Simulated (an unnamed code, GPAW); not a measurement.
# Cutoff, mesh and smearing for a 12-layer slab of Ta(111), part 2 of 3

Wanted: a convergence study on the slab a 12-layer slab of Ta(111).

GPAW 26.7.0 and the unnamed code; unnamed-code plane waves; slab in vacuum with a dipole correction, relaxation; PAW set soft_1 (the session's first sound run).

So far: The structure; Relaxing the atoms.

### 2. Relaxing the atoms (continued)

Table of valence density, planar mean by z:

```tsv
z (Å)	valence density, planar mean (e/Å³)
4	1.1e-5
6	8.4e-4
8	0.0764
10	0.699
12	0.708
14	0.689
16	0.756
18	0.853
20	0.178
22	0.00153
24	1.8e-5
```

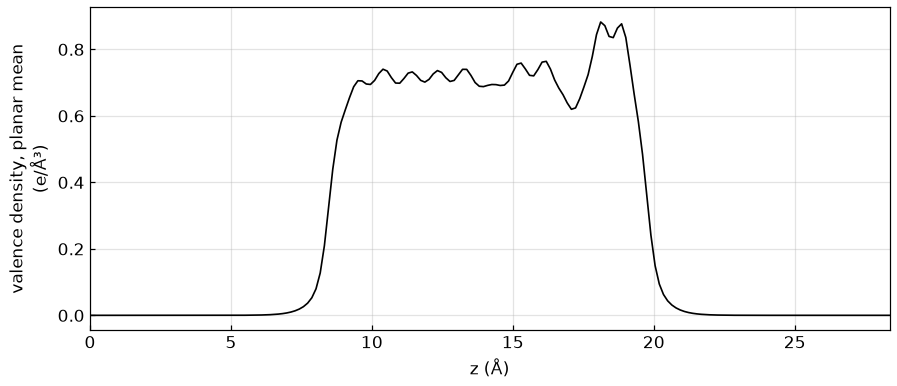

Valence density, planar mean against z.

The relaxation lowered the energy of the cell by 0.384 eV.

### 3. Plane waves, PBE

With the geometry fixed, the planar mean of the potential gives the vacuum level on each side.

This step: GPAW, PAW setups; slab in vacuum (GPAW 26.7.0).

run.py

```python
import json
import numpy as np
from ase import Atoms
from gpaw import GPAW, PW

slab = Atoms(
    ['Ta', 'Ta', 'Ta', 'Ta', 'Ta', 'Ta', 'Ta', 'Ta', 'Ta', 'Ta', 'Ta', 'Ta'],
    positions=[
        [2.34052, 1.35130, 9.00000],
        [4.68105, 2.70260, 9.95551],
        [0.00000, 0.00000, 10.91103],
        [2.34052, 1.35130, 11.86654],
        [4.68105, 2.70260, 12.82206],
        [-0.00000, 0.00000, 13.76283],
        [2.34052, 1.35130, 14.77363],
        [4.68105, 2.70260, 15.69769],
        [-0.00000, 0.00000, 16.60051],
        [2.34052, 1.35130, 17.72315],
        [4.68105, 2.70260, 18.50644],
        [-0.00000, 0.00000, 19.23916]],
    cell=[[4.68105, 0.0, 0.0], [2.34052, 4.05391, 0.0], [0.0, 0.0, 28.51066]],
    pbc=[True, True, False])

slab.calc = GPAW(mode=PW(400), xc='PBE', kpts={'size': (8, 8, 1), 'gamma': True},
                 occupations={'name': 'fermi-dirac', 'width': 0.1}, nbands='160%',
                 convergence={'density': 1e-05}, maxiter=200,
                 poissonsolver={'dipolelayer': 'xy'},
                 symmetry={'tolerance': 1e-3}, txt='slab.txt')
result = {}
energy = slab.get_potential_energy()
fermi = slab.calc.get_fermi_level()
v = slab.calc.get_electrostatic_potential().mean((0, 1)) - fermi
n = slab.calc.get_pseudo_density().mean((0, 1))
L = slab.cell[2, 2]
z = np.arange(len(v)) * L / len(v)
low, high = slab.positions[:, 2].min(), slab.positions[:, 2].max()
below, above = np.interp([low - 6.8, high + 6.8], z, v)
slopes = [np.interp(x, z, np.gradient(v, z)) for x in (low - 6.8, high + 6.8)]
eps = np.array([[slab.calc.get_eigenvalues(k, s) for k in range(len(slab.calc.get_ibz_k_points()))]
                for s in range(slab.calc.get_number_of_spins())]) - fermi
top, bottom = eps[eps < 0].max(), eps[eps > 0].min()
dipole = slab.get_dipole_moment()[2]
print(f'energy {energy:.4f} eV, Fermi level {fermi:.4f} eV, dipole {dipole:.5f} e A')
print(f'potential 6.8 A off the faces, from the Fermi level: lower {below:.4f} eV, upper {above:.4f} eV')
print(f'slope of the potential there: lower {slopes[0]:.5f}, upper {slopes[1]:.5f} eV/A')
print(f'nearest levels on the mesh: {top:.4f} and {bottom:.4f} eV')
print('magnetic moment', round(slab.get_magnetic_moment(), 3))
result.update(energy=energy, fermi=fermi, dipole=dipole, below=below, above=above, slopes=slopes, edges=[top, bottom],
              z=z.tolist(), v=v.tolist(), n=n.tolist(), positions=slab.positions.tolist(),
              forces=slab.get_forces(apply_constraint=False).tolist(), moments=slab.get_magnetic_moments().tolist())
json.dump(result, open('result.json', 'w'))
```

Started as:

```
OMP_NUM_THREADS=1 OPENBLAS_NUM_THREADS=1 python run.py
```

Numbers of over 12 decimals in the logs are rounded to 6 here.

Log:

```text
energy -111.4166 eV, Fermi level 2.6316 eV, dipole -0.03343 e A
potential 6.8 A off the faces, from the Fermi level: lower 3.5254 eV, upper 3.8412 eV
slope of the potential there: lower -0.00002, upper 0.00001 eV/A
nearest levels on the mesh: -0.0032 and 0.0120 eV
magnetic moment 0.0
```

This step gave:

* dipole along the normal: -0.03343 e·Å
* levels nearest the Fermi level on the mesh: -0.003172, 0.01200 eV from the Fermi level
* upper work function: 3.841 eV
* lower work function: 3.525 eV

The electrostatic potential energy of an electron (without an applied field's), less the Fermi level, planar mean by z:

```tsv
z (Å)	electrostatic potential energy of an electron (without an applied field's), less the Fermi level, planar mean (eV)
0	3.68
2	3.53
4	3.53
6	3.49
8	0.982
10	-12.3
12	-12.1
14	-11.3
16	-12.2
18	-14.0
20	-0.978
22	3.79
24	3.84
26	3.84
28	3.84
```

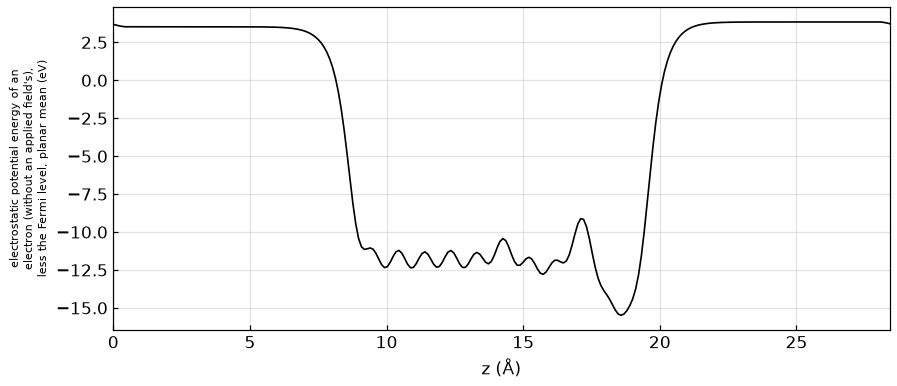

Electrostatic potential energy of an electron (without an applied field's), less the Fermi level, planar mean, plotted against z.

The pseudo valence density, planar mean oscillates, so the rows of the table below give means over windows of 2.5 Å about each position, cut where the curve ends. Its maxima inside the range that stand out by 2 % of the span (Å: e/Å³): 9.1: 0.714, 9.9: 0.800, 11.0: 0.793, 11.8: 0.805, 12.9: 0.802, 13.7: 0.797, 14.8: 0.804, 15.6: 0.813, 16.5: 0.775, 17.7: 0.841, 18.6: 0.898. Its minima: 9.5: 0.600, 10.3: 0.645, 11.4: 0.626, 12.2: 0.646, 13.3: 0.636, 14.4: 0.604, 15.2: 0.656, 16.3: 0.683, 17.1: 0.525, 18.2: 0.806.

Table of pseudo valence density, planar mean by z; means over each step:

```tsv
z (Å)	pseudo valence density, planar mean (e/Å³)
2.5	1.2e-6
5.0	2.7e-4
7.5	0.0897
10.0	0.695
12.5	0.715
15.0	0.717
17.5	0.748
20.0	0.321
22.5	0.00151
25.0	5.8e-6
```

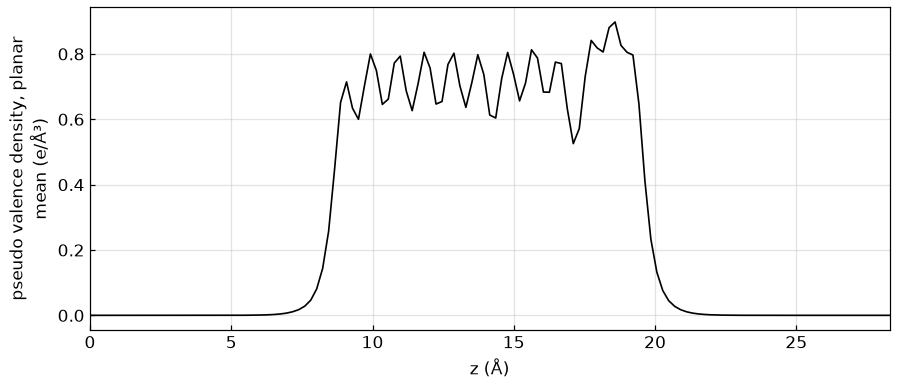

Pseudo valence density, planar mean against z.

Force by atom:

```tsv
atom	x (eV/Å)	y (eV/Å)	z (eV/Å)	size
Ta1	0.00	0.00	1.97	1.97
Ta2	0.00	0.00	0.15	0.15
Ta3	0.00	0.00	-1.42	1.42
Ta4	0.00	0.00	-0.57	0.57
Ta5	0.00	0.00	-0.17	0.17
Ta6	0.00	0.00	-0.02	0.02
Ta7	0.00	0.00	0.01	0.01
Ta8	0.00	0.00	-0.01	0.01
Ta9	0.00	0.00	-0.02	0.02
Ta10	0.00	0.00	0.01	0.01
Ta11	0.00	0.00	0.00	0.00
Ta12	0.00	0.00	0.06	0.06
```

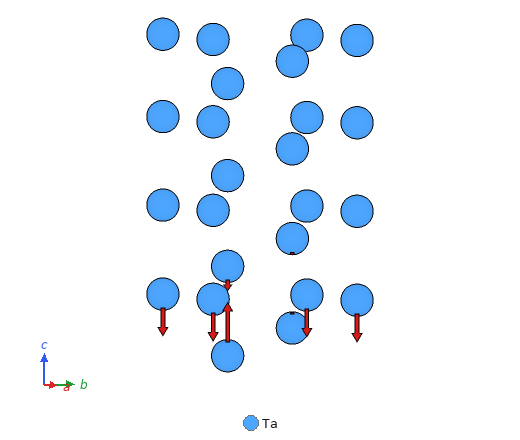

Force as arrows, the longest 1.97 eV/Å. Some periodic images of atoms are drawn too.

The potential is flat to 1.8e-5 eV/Å where it is read, so the vacuum is wide enough. The geometry is the other program's minimum; here the largest force on a free atom is 0.064 eV/Å.

### 4. Cutoff 200

The cutoff limits how sharply the smooth valence waves can vary, which tells mostly near the atoms.

Edit run.py of step 3 so:

```diff
@@ -23,3 +23,3 @@
 
-slab.calc = GPAW(mode=PW(400), xc='PBE', kpts={'size': (8, 8, 1), 'gamma': True},
+slab.calc = GPAW(mode=PW(200), xc='PBE', kpts={'size': (8, 8, 1), 'gamma': True},
                  occupations={'name': 'fermi-dirac', 'width': 0.1}, nbands='160%',
```

Log:

```text
energy -106.6252 eV, Fermi level 2.6420 eV, dipole -0.03336 e A
potential 6.8 A off the faces, from the Fermi level: lower 3.5392 eV, upper 3.8542 eV
slope of the potential there: lower -0.00035, upper 0.00046 eV/A
nearest levels on the mesh: -0.0037 and 0.0147 eV
magnetic moment 0.0
```

The run finished. A setting was moved off its sound value on purpose, so it serves as a test and not as the result.

The fault put into the input: a cutoff under that of the base run: the energy of the cell lies 4.8 eV from the base value (ecut = 200).

Side by side:

```tsv
quantity	this run	sound run	difference
dipole along the normal (e·Å)	-0.033359	-0.033433	7.4e-5
upper work function (eV)	3.8542	3.8412	0.0131
lower work function (eV)	3.5392	3.5254	0.0137
```

### 5. Cutoff 300

The cutoff limits how sharply the smooth valence waves can vary, which tells mostly near the atoms.

Edit run.py of step 4 so:

```diff
@@ -23,3 +23,3 @@
 
-slab.calc = GPAW(mode=PW(200), xc='PBE', kpts={'size': (8, 8, 1), 'gamma': True},
+slab.calc = GPAW(mode=PW(300), xc='PBE', kpts={'size': (8, 8, 1), 'gamma': True},
                  occupations={'name': 'fermi-dirac', 'width': 0.1}, nbands='160%',
```

Log:

```text
energy -110.6906 eV, Fermi level 2.6341 eV, dipole -0.03348 e A
potential 6.8 A off the faces, from the Fermi level: lower 3.5283 eV, upper 3.8441 eV
slope of the potential there: lower -0.00013, upper 0.00006 eV/A
nearest levels on the mesh: -0.0042 and 0.0135 eV
magnetic moment 0.0
```

The run finished. A setting was moved off its sound value on purpose, so it serves as a test and not as the result.

The fault put into the input: a cutoff under that of the base run: the energy of the cell lies 0.73 eV from the base value (ecut = 300).

Side by side:

```tsv
quantity	this run	sound run	difference
dipole along the normal (e·Å)	-0.033476	-0.033433	-4.3e-5
upper work function (eV)	3.8441	3.8412	0.00293
lower work function (eV)	3.5283	3.5254	0.00286
```

### 6. Cutoff 700: ecut = 700

The cutoff limits how sharply the smooth valence waves can vary, which tells mostly near the atoms.

Edit run.py of step 5 so:

```diff
@@ -23,3 +23,3 @@
 
-slab.calc = GPAW(mode=PW(300), xc='PBE', kpts={'size': (8, 8, 1), 'gamma': True},
+slab.calc = GPAW(mode=PW(700), xc='PBE', kpts={'size': (8, 8, 1), 'gamma': True},
                  occupations={'name': 'fermi-dirac', 'width': 0.1}, nbands='160%',
```

Log:

```text
energy -111.5248 eV, Fermi level 2.6316 eV, dipole -0.03342 e A
potential 6.8 A off the faces, from the Fermi level: lower 3.5254 eV, upper 3.8411 eV
slope of the potential there: lower -0.00001, upper 0.00001 eV/A
nearest levels on the mesh: -0.0032 and 0.0122 eV
magnetic moment 0.0
```

Numbers from this step:

```
dipole along the normal                    : -0.03342 e·Å
levels nearest the Fermi level on the mesh : -0.003222, 0.01216 eV from the Fermi level
```

Electrostatic potential energy of an electron (without an applied field's), less the Fermi level, planar mean against z:

```tsv
z (Å)	electrostatic potential energy of an electron (without an applied field's), less the Fermi level, planar mean (eV)
0	3.68
2	3.53
4	3.52
6	3.49
8	0.987
10	-12.3
12	-12.1
14	-11.3
16	-12.2
18	-14.0
20	-0.966
22	3.79
24	3.84
26	3.84
28	3.84
```

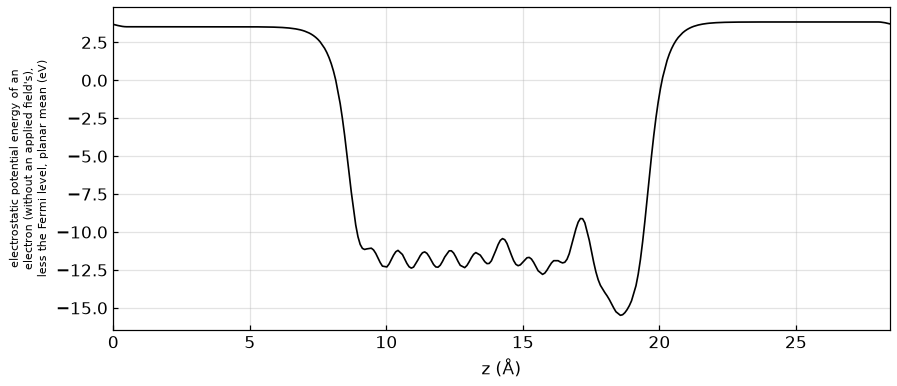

Electrostatic potential energy of an electron (without an applied field's), less the Fermi level, planar mean, plotted against z.

The pseudo valence density, planar mean oscillates, so the rows of the table below give means over windows of 2 Å about each position, cut where the curve ends. Its maxima inside the range that stand out by 2 % of the span (Å: e/Å³): 9.1: 0.705, 9.9: 0.801, 10.9: 0.804, 11.9: 0.807, 12.9: 0.805, 13.7: 0.790, 14.8: 0.802, 15.6: 0.815, 16.6: 0.790, 17.8: 0.844, 18.6: 0.900. Its minima: 9.4: 0.595, 10.4: 0.633, 11.4: 0.626, 12.4: 0.632, 13.4: 0.644, 14.3: 0.596, 15.2: 0.667, 16.1: 0.665, 17.1: 0.526, 18.1: 0.798.

Pseudo valence density, planar mean against z; means over each step:

```tsv
z (Å)	pseudo valence density, planar mean (e/Å³)
4	2.2e-5
6	0.00171
8	0.187
10	0.702
12	0.720
14	0.707
16	0.722
18	0.770
20	0.297
22	0.00318
24	3.7e-5
```

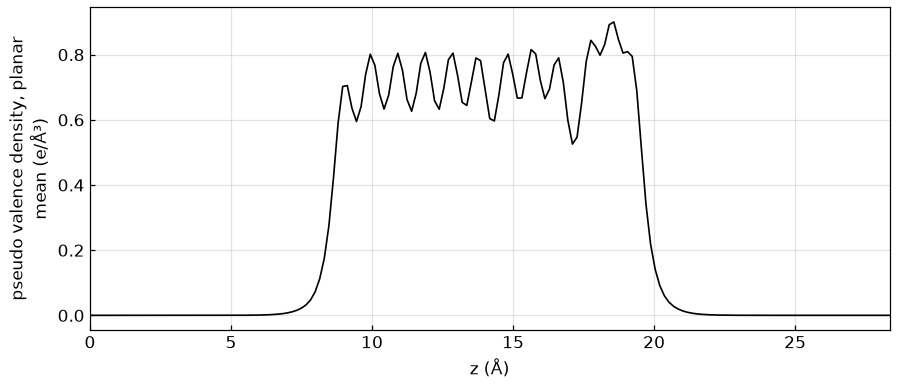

Pseudo valence density, planar mean, plotted against z.

Force by atom:

```tsv
atom	x (eV/Å)	y (eV/Å)	z (eV/Å)	size
Ta1	0.00	0.00	1.97	1.97
Ta2	0.00	0.00	0.15	0.15
Ta3	0.00	0.00	-1.42	1.42
Ta4	0.00	0.00	-0.57	0.57
Ta5	0.00	0.00	-0.17	0.17
Ta6	0.00	0.00	-0.02	0.02
Ta7	0.00	0.00	0.01	0.01
Ta8	0.00	0.00	-0.01	0.01
Ta9	0.00	0.00	-0.01	0.01
Ta10	0.00	0.00	0.01	0.01
Ta11	0.00	0.00	-0.01	0.01
Ta12	0.00	0.00	0.06	0.06
```

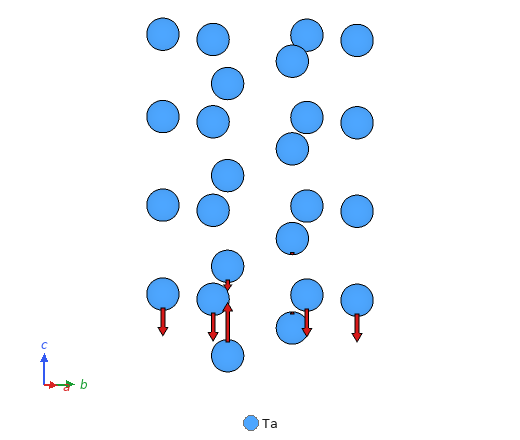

Force as arrows, the longest 1.97 eV/Å. Some periodic images of atoms are drawn too.

The upper face's work function is 3.841 eV, against 3.841 eV in the first plane-wave PBE run at this geometry.

### 7. K mesh 3×3

The mesh in the plane samples the bands: a metal's Fermi level needs it dense, and band edges must lie on it.

Edit run.py of step 6 so:

```diff
@@ -23,3 +23,3 @@
 
-slab.calc = GPAW(mode=PW(700), xc='PBE', kpts={'size': (8, 8, 1), 'gamma': True},
+slab.calc = GPAW(mode=PW(400), xc='PBE', kpts={'size': (3, 3, 1), 'gamma': True},
                  occupations={'name': 'fermi-dirac', 'width': 0.1}, nbands='160%',
```

Log:

```text
energy -111.2834 eV, Fermi level 2.6285 eV, dipole -0.03512 e A
potential 6.8 A off the faces, from the Fermi level: lower 3.5654 eV, upper 3.8971 eV
slope of the potential there: lower -0.00002, upper 0.00001 eV/A
nearest levels on the mesh: -0.0251 and 0.0207 eV
magnetic moment 0.0
```

The run finished with changed settings (kpts = [3, 3]); it serves as a test.

Side by side:

```tsv
quantity	this run	sound run	difference
dipole along the normal (e·Å)	-0.035116	-0.033433	-0.00168
upper work function (eV)	3.8971	3.8412	0.0560
lower work function (eV)	3.5654	3.5254	0.0399
```

The two runs differ clearly in the upper work function: 3.90 eV against 3.84 eV.

### 8. K mesh 5×5

The mesh in the plane samples the bands: a metal's Fermi level needs it dense, and band edges must lie on it.

Edit run.py of step 7 so:

```diff
@@ -23,3 +23,3 @@
 
-slab.calc = GPAW(mode=PW(400), xc='PBE', kpts={'size': (3, 3, 1), 'gamma': True},
+slab.calc = GPAW(mode=PW(400), xc='PBE', kpts={'size': (5, 5, 1), 'gamma': True},
                  occupations={'name': 'fermi-dirac', 'width': 0.1}, nbands='160%',
```

Log:

```text
energy -111.3972 eV, Fermi level 2.6329 eV, dipole -0.03420 e A
potential 6.8 A off the faces, from the Fermi level: lower 3.5180 eV, upper 3.8411 eV
slope of the potential there: lower -0.00002, upper 0.00001 eV/A
nearest levels on the mesh: -0.0142 and 0.0196 eV
magnetic moment 0.0
```

The run finished with changed settings (kpts = [5, 5]); it serves as a test.

The two runs compared:

```tsv
quantity	this run	sound run	difference
dipole along the normal (e·Å)	-0.034203	-0.033433	-7.7e-4
upper work function (eV)	3.8411	3.8412	-4.3e-5
lower work function (eV)	3.5180	3.5254	-0.00739
```

### 9. K mesh 12×12: kpts = [12, 12]

The mesh in the plane samples the bands: a metal's Fermi level needs it dense, and band edges must lie on it.

Edit run.py of step 8 so:

```diff
@@ -23,3 +23,3 @@
 
-slab.calc = GPAW(mode=PW(400), xc='PBE', kpts={'size': (5, 5, 1), 'gamma': True},
+slab.calc = GPAW(mode=PW(400), xc='PBE', kpts={'size': (12, 12, 1), 'gamma': True},
                  occupations={'name': 'fermi-dirac', 'width': 0.1}, nbands='160%',
```

Log:

```text
energy -111.4054 eV, Fermi level 2.6315 eV, dipole -0.03322 e A
potential 6.8 A off the faces, from the Fermi level: lower 3.5261 eV, upper 3.8398 eV
slope of the potential there: lower -0.00002, upper 0.00001 eV/A
nearest levels on the mesh: -0.0004 and 0.0189 eV
magnetic moment 0.0
```

This step gave:

```yaml
dipole_along_the_normal: -0.03322 e·Å
levels_nearest_the_fermi_level_on_the_mesh: -4.48e-4, 0.01886 eV from the Fermi level
upper_work_function: 3.840 eV
lower_work_function: 3.526 eV
```

Electrostatic potential energy of an electron (without an applied field's), less the Fermi level, planar mean against z:

```tsv
z (Å)	electrostatic potential energy of an electron (without an applied field's), less the Fermi level, planar mean (eV)
0	3.68
2	3.53
4	3.53
6	3.49
8	0.984
10	-12.3
12	-12.1
14	-11.3
16	-12.2
18	-14.0
20	-0.980
22	3.78
24	3.84
26	3.84
28	3.84
```

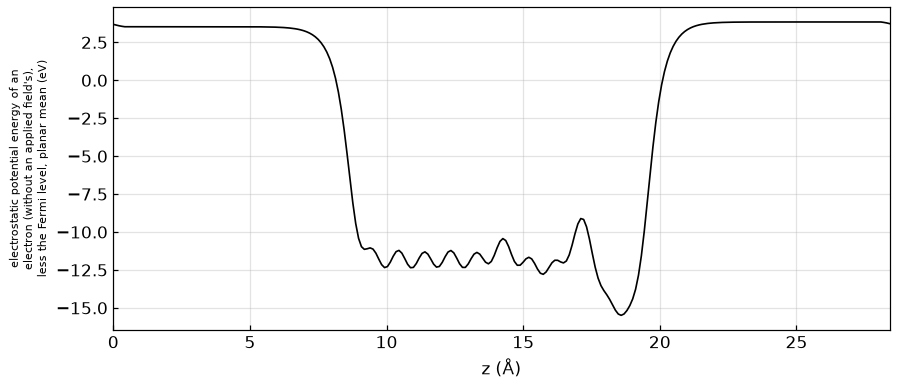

Electrostatic potential energy of an electron (without an applied field's), less the Fermi level, planar mean against z.

The upper face's work function is 3.840 eV, against 3.841 eV in the first plane-wave PBE run at this geometry.

### 10. Scheme Methfessel-Paxton of order 0 (Gaussian), smearing 0.1

Smearing changes the occupations near the Fermi level, and with them the level itself. Smearing helps the SCF of a metal converge, but it blurs occupations at band edges near the Fermi level.

Edit run.py of step 9 so:

```diff
@@ -23,4 +23,4 @@
 
-slab.calc = GPAW(mode=PW(400), xc='PBE', kpts={'size': (12, 12, 1), 'gamma': True},
-                 occupations={'name': 'fermi-dirac', 'width': 0.1}, nbands='160%',
+slab.calc = GPAW(mode=PW(400), xc='PBE', kpts={'size': (8, 8, 1), 'gamma': True},
+                 occupations={'name': 'methfessel-paxton', 'width': 0.1}, nbands='160%',
                  convergence={'density': 1e-05}, maxiter=200,
```

Log:

```text
energy -111.4136 eV, Fermi level 2.6402 eV, dipole -0.03515 e A
potential 6.8 A off the faces, from the Fermi level: lower 3.4931 eV, upper 3.8252 eV
slope of the potential there: lower -0.00002, upper 0.00001 eV/A
nearest levels on the mesh: -0.0043 and 0.0002 eV
magnetic moment 0.0
```

Numbers from this step:

| Item | Value |
| --- | --- |
| dipole along the normal | -0.03515 e·Å |
| levels nearest the Fermi level on the mesh | -0.004289, 1.62e-4 eV from the Fermi level |
| upper work function | 3.825 eV |
| lower work function | 3.493 eV |

The upper face's work function is 3.825 eV, against 3.841 eV in the first plane-wave PBE run at this geometry.

(Continued in part 3 of 3.)

[Logs are printed without paths, hosts, clocks, repeated set-up lines and the standing remarks that a program may print on its own settings, such as how far it seeks lower states.]

[Hosts, paths, dates, database ids (printed as entryN), source tags and the programs' standing remarks are cut or masked in the printed files.]
